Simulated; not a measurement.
# Scatterers in a linear Fe chain, part 4 of 7

Aim: how strongly do single defects scatter electrons in this chain?

DFT RPBE, plane waves, PAW; relaxation of a chain's period (the session's first sound run).

So far. Step 3 (The wire at its relaxed period): At the computed energy nearest the Fermi level there are 1 spin-up and 5 spin-down channels, and the thermal average gives 3.00 G₀. Step 4 (Relaxing the junction, 15 atoms, defect OH placed at …): The largest force component on a free atom ends at 0.006 eV/Å, under the limit of 0.03. O ends nearest to H at 0.97 Å, Fe at 1.97 Å and Fe at 2.06 Å. 5 atoms of the wire itself, hydrogen apart, moved by over 0.45 Å, up to 2.24 Å.

## Step 5: Transmission between the leads, 15 atoms, defect OH placed at the side, bridge site

This step: DFT RPBE, plane waves, PAW; transmission of a junction in a chain.

The cell is now read as a scatterer between two semi-infinite leads, named by two sites one period apart. The scattering states in its self-consistent potential are matched to the leads' states at each energy. One point across is taken, as for a wire in vacuum.

The input, input.yaml:

```yaml
crystal:
  lattice:
    - [7.5, 0.0, 0.0]
    - [0.0, 7.5, 0.0]
    - [0.0, 0.0, 30.2395053134]
  atoms:
    - { symbol: Fe, position: [0.5, 0.5, 0.0], spin: 3.05 }
    - { symbol: Fe, position: [0.5, 0.5, 0.076923077], spin: 3.05 }
    - { symbol: Fe, position: [0.5, 0.5, 0.153846154], spin: 3.05 }
    - { symbol: Fe, position: [0.5, 0.5, 0.230769231], spin: 3.05 }
    - { symbol: Fe, position: [0.5, 0.5450618385, 0.3026508009], spin: 3.02 }
    - { symbol: Fe, position: [0.5, 0.5545296476, 0.4060933432], spin: 2.94 }
    - { symbol: Fe, position: [0.5, 0.5780624061, 0.4764316478], spin: 2.88 }
    - { symbol: Fe, position: [0.5, 0.5021268934, 0.6007335611], spin: 2.91 }
    - { symbol: Fe, position: [0.5, 0.5315162524, 0.6795006776], spin: 2.93 }
    - { symbol: Fe, position: [0.5, 0.7511258197, 0.732185016], spin: 2.79 }
    - { symbol: Fe, position: [0.5, 0.5, 0.769230769], spin: 3.05 }
    - { symbol: Fe, position: [0.5, 0.5, 0.846153846], spin: 3.05 }
    - { symbol: Fe, position: [0.5, 0.5, 0.923076923], spin: 3.05 }
    - { symbol: O, position: [0.5, 0.6267498582, 0.5433663804] }
    - { symbol: H, position: [0.5, 0.7554436767, 0.547797265] }
magnetization:
  spin_polarized: true
kpoints:
  mp_grid: { grid: [1, 1, 4] }
scf:
  occupations: { method: fermi_dirac, width: 0.05 }
hamiltonian:
  xc: rpbe
output:
  transmission:
    e_range: [-2, 2]
    de: 0.035
    kmesh: [1, 1]
    reduced_basis: true
    leads: [[12, 0]]
  dos: { projected: true, e_range: [-4, 3] }
  write_potential: true
  write_density: true
  volumetric_format: npy
  elf: true
```

Started as:

```
$ dft run input.yaml --threads 4 --pin off --max-ram 8192MiB --backend cpu --events-out ev --progress --plain --runs-dir out
```

Numbers of over 12 decimals in the logs are rounded to 6 here.

What it wrote:

```text
[...]
Crystal: 15 atoms, lattice volume = 1700.972 Å³
Basis set: ecut = 420 eV, 33293 PW (Γ)
Bands: 153, of which v1, the nominal top of the filled ones, is band 108 counted from 1 (107 counted from 0)
Symmetry: 2 space group operations
[...]
k-points: 3 of 4 (time reversal used)
[...]
Starting moments: Σ|m| = 38.82 μB on 13 of 15 sites
[...]
SCF iter   1: F=—  HF=-58850.398749 eV  |F-HF|=—  |Δ(HF+E_count)|=         —  Δρ=3.23e-2 (↑3.23e-2 ↓2.34e-2)  dr2=3.22e1  dr2_m=7.05e0  M=43.827 μB ∫|m|=44.217 μB  β_m=0.30  ethr=3.10e-3  ⟨swp⟩=8.2  Hψ=4151  notcnv=0  defer=14
[...]
SCF iter  33: F=-58858.267984 eV  HF=-58858.267984 eV  |F-HF|=7.30e-8  |Δ(HF+E_count)|=   2.17e-8  Δρ=2.04e-6 (↑5.52e-7 ↓2.04e-6)  dr2=8.98e-8  dr2_m=1.51e-8  M=43.022 μB ∫|m|=44.351 μB  ethr=1.54e-11  ⟨swp⟩=11.7  Hψ=4651  notcnv=0
SCF 1 converged in 33 iterations: F = -58858.267984 eV  dr2 = 8.98e-8
[...]
transmission: 76 of 456 steps passed
transmission: 114 of 456 steps passed
[...]
transmission: 456 of 456 steps passed
WARN: The output density's exchange-correlation potential varies sharply where the density is thin. Do not read a vacuum level from v_tot or v_xc, or from such a field of the output density. On a cell that repeats whose density bears no net charge and no dipole along the vacuum's axis use v_es (v_loc + v_h of the components); under efield.dipole_correction with no amplitude use v_es + v_field, which holds any externa [...]
SCF converged after 33 iterations
Magnetization: 43.0216 μB (129.0108 up, 85.9892 down)
Absolute magnetization: 44.3540 μB (∫|ρ↑−ρ↓|, with the PAW one-centre terms)
[...]
Per-site moments (μB) at R_I (Å): [(2.996516, 0.959523), (3.044814, 0.959523), (3.010604, 0.959523), (2.916761, 0.907409), (3.020214, 0.907409), (2.946172, 0.880401), (2.889399, 0.848408), (2.891798, 0.812844), (2.948580, 0.945243), (2.784482, 0.903960), (2.769615, 0.903960), (3.007118, 0.959523), (3.026945, 0.959523), (0.021236, 0.401964), (0.00190262, 0.401964)]
Free energy (F): -58858.267984 eV
[...]
Internal energy: -58858.076577 eV  (E = F + TS)
E sigma→0 (E₀):  -58858.172280 eV
Entropy (-TS):   -0.191407 eV (-12.760 meV/atom)
Fermi energy:    -1.570062 eV
[...]
--- Band table (eV; the first three rows and the last of 6) ---
  k-point 0 ↑: bands = [... 104 lower, -3.9237, -3.7846, -3.7495, -3.7454, -3.6112, -3.5709, -3.5120, -3.4616, ... 41 higher]
  k-point 1 ↑: bands = [... 104 lower, -3.9244, -3.7721, -3.7573, -3.7465, -3.6099, -3.5677, -3.5192, -3.4499, ... 41 higher]
  k-point 2 ↑: bands = [... 104 lower, -3.9235, -3.7632, -3.7604, -3.7490, -3.6095, -3.5654, -3.5265, -3.4303, ... 41 higher]
  k-point 2 ↓: bands = [... 104 lower, -0.9238, -0.8976, -0.8835, -0.8491, -0.7788, -0.7023, -0.6886, -0.6402, ... 41 higher]
--- Transmission ---
  basis      : 497 plane waves across, 38 finite elements along
  points     : 1, standing for a mesh of 1 x 1
[...]
crystal 0  : Fe1, at the sites [12, 0], period 2.3261 Å, over 16.28 Å; its Hamiltonian steps by up to 29.4 meV: too much for a lead, lay more layers or, if its atoms are ordered, name the step of that order
[...]
filled         : 43.1 meV under the level at which it is neutral
    channels       : 1.000000e0 up, 5.000000e0 down
[...]
junction   : crystal 0 to crystal 0, 1.86 to 29.77 Å
    transmission   : 1.617660e-2 up, 9.276643e-2 down
    error estimate : 8.252081e-7 up, 2.930947e-5 down from the reduction of the transverse basis, at the most 1.136536e-3 at 0.415000 eV
    conductance    : 6.6454e12 S/m² at 300 K (6.8172e12 on every other energy)
    error estimate : 2.6 % from the energy spacing and 0.0 % from band edges of the leads and from resonances (wavevectors taken as independent; lower de), 0.0 % from the reduction of the transverse basis, 24.9 % from the steps of its leads' Hamiltonians or their offsets (lay more layers), 12.7 % from the distance to neutral
    resistance     : 1.4801e-1 Ω µm² beyond half of each lead's own
```

Wall time 73 s (4 threads of AMD EPYC 9R45, shared host); peak memory 4.6 GiB.

Numbers from this step:

```yaml
energy_at_zero_smearing: -58858.1723 eV
total_moment: 43.02 μB
transmission_at_the_energy_nearest_the_fermi_level_spin_up: 0.01618
transmission_at_the_energy_nearest_the_fermi_level_spin_down: 0.09277
step_of_the_lead_s_hamiltonian: 29.4 meV
conductance_of_the_junction: 0.04824 G₀
```

Transmission against energy, zero at the Fermi level:

```csv
energy (eV),spin up,spin down
-2.000,0.0214,0.0223
-1.790,0.308,0.0912
-1.615,0.522,0.134
-1.545,1.02,0.131
-1.440,1.05,0.140
-1.405,0.633,0.145
-1.230,0.697,0.0191
-1.195,0.548,0.00548
-0.985,0.287,0.00806
-0.810,0.237,0.187
-0.600,0.154,0.0334
-0.390,0.0856,0.0185
-0.215,0.0469,0.140
-0.005,0.0162,0.0928
0.205,2.8e-4,0.0630
0.415,0.0255,0.684
0.590,0.154,0.442
0.800,0.421,0.233
0.940,0.475,0.189
1.010,0.463,0.229
1.115,0.423,0.810
1.185,0.392,0.299
1.395,0.301,0.194
1.605,0.238,0.730
1.815,0.181,0.0913
```

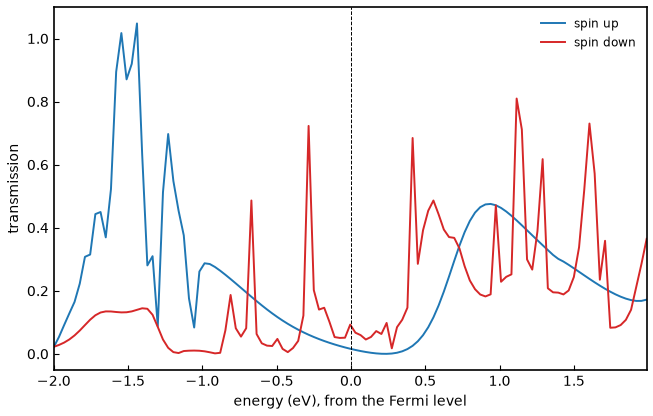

Transmission, plotted against energy.

Open channels of the lead against energy, zero at the Fermi level:

```csv
energy (eV),spin up,spin down
-2.000,4,1
-1.510,4,1
-0.985,1,3
-0.495,1,3
-0.005,1,5
0.485,1,4
1.010,1,5
1.500,3,4
```

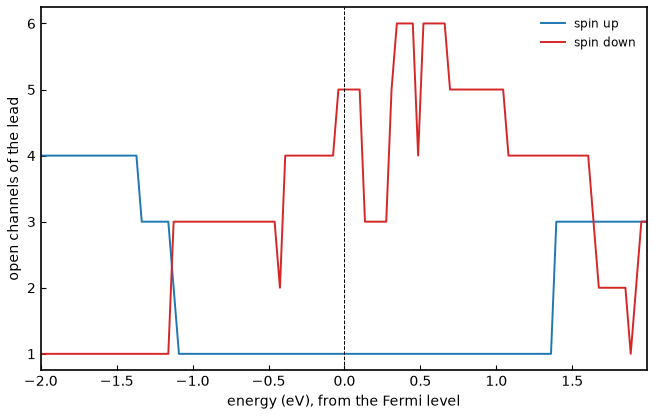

Open channels of the lead against energy.

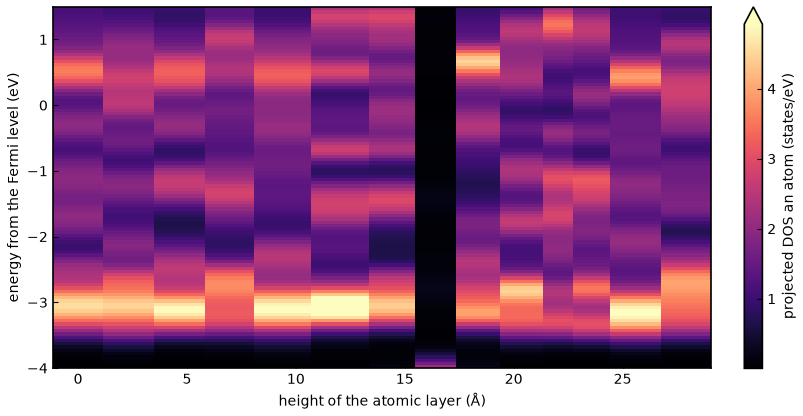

Projected DOS an atom over height of the atomic layer and energy from the Fermi level. Layers: Fe Fe Fe Fe Fe Fe Fe O Fe Fe Fe Fe Fe Fe (hydrogen named only where alone); broadened by a Gaussian of 0.15 eV, since few k-points sample the long cell.

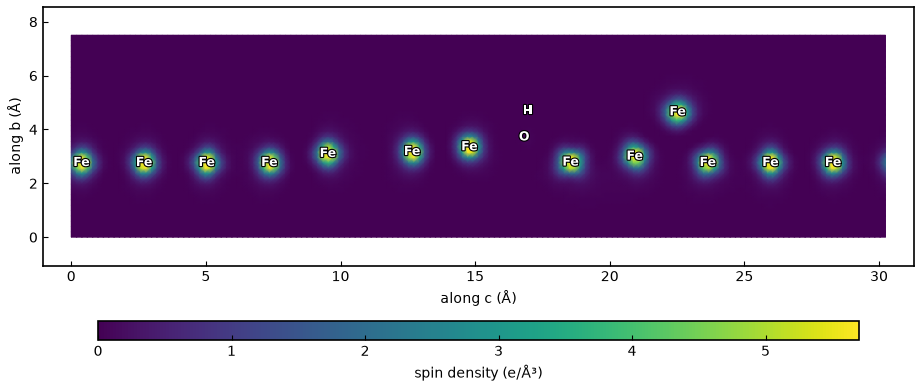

Spin density in the cb plane at fractional x = 0.500, with atoms of Fe and O and H within 0.2 Å of it.

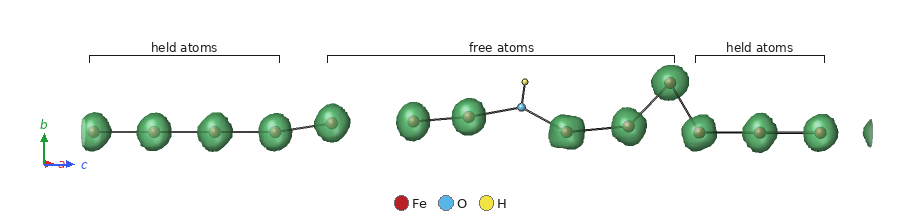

Surface of spin density = 0.5 e/Å³, which holds about 70 % of the integral of its size.

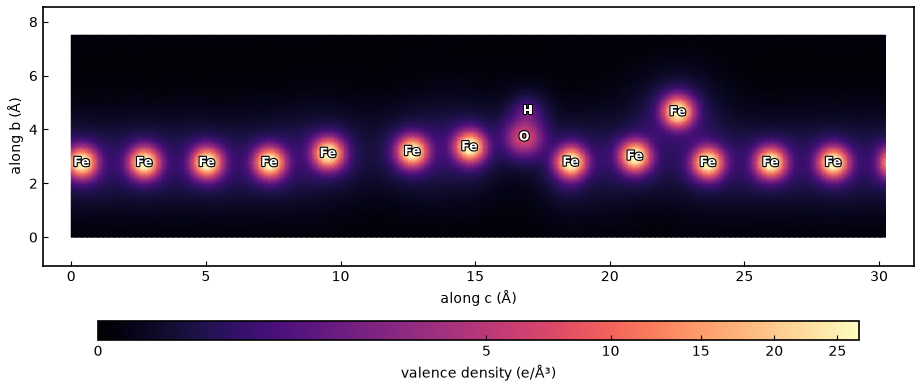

Valence density in the cb plane at fractional x = 0.500, with atoms of Fe and O and H within 0.2 Å of it. It is the smooth field of the valence electrons, not physical close to the nuclei. The colour scale is stretched toward low values.

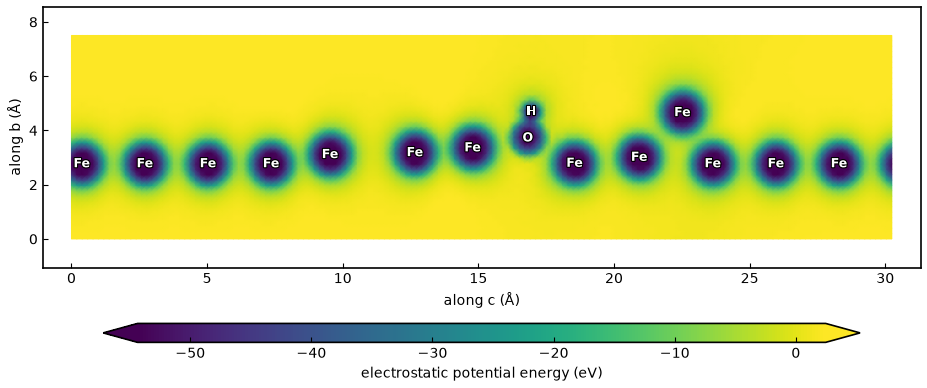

Electrostatic potential energy in the cb plane at fractional x = 0.500, with atoms of Fe and O and H within 0.2 Å of it. With pseudopotentials it is smooth inside the atoms' cores, unlike the true potential.

By hand: the program gives 6.6454 × 10^12 S/m² over the cell's cross-section of 56.25 Å² = 5.625 × 10^-19 m², so one cell conducts 3.738 × 10^-6 S. Divided by G0 = 2e²/h = 7.748 × 10^-5 S this is 0.0482 G0, a resistance of 268 kΩ.

The conductance is 0.0482 G₀, with 1 spin-up and 5 spin-down channels open in the lead. The lead's Hamiltonian steps by 29.4 meV, which the program calls too much for a lead. The largest term of the program's error estimate is 25 %.

[end of part 4 of 7]

[Logs are printed without paths, hosts, clocks, repeated set-up lines and the standing remarks that a program may print on its own settings, such as how far it seeks lower states.]

[Hosts, paths, dates, database ids (printed as entryN), source tags and the programs' standing remarks are cut or masked in the printed files.]
